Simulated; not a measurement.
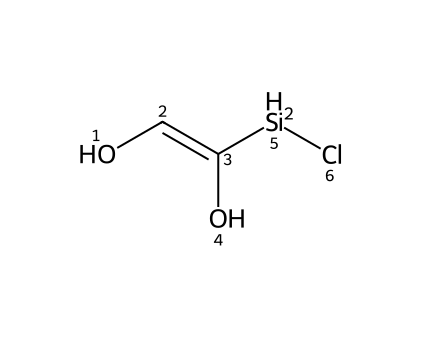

A structural formula, with wedges where it has stereocentres; small numbers name the atoms. The configuration is that of a computed structure (PBE-D4/def2-SVP).

**Give the R/S and E/Z labels.**

C2=C3: E.

**Give a SMILES with the stereochemistry.**

O/C=C(\O)[SiH2]Cl

The calculation behind this (11 atoms in its input) took 38 s on 4 threads of Arm Neoverse V1. The host was shared, and the program was a development build.
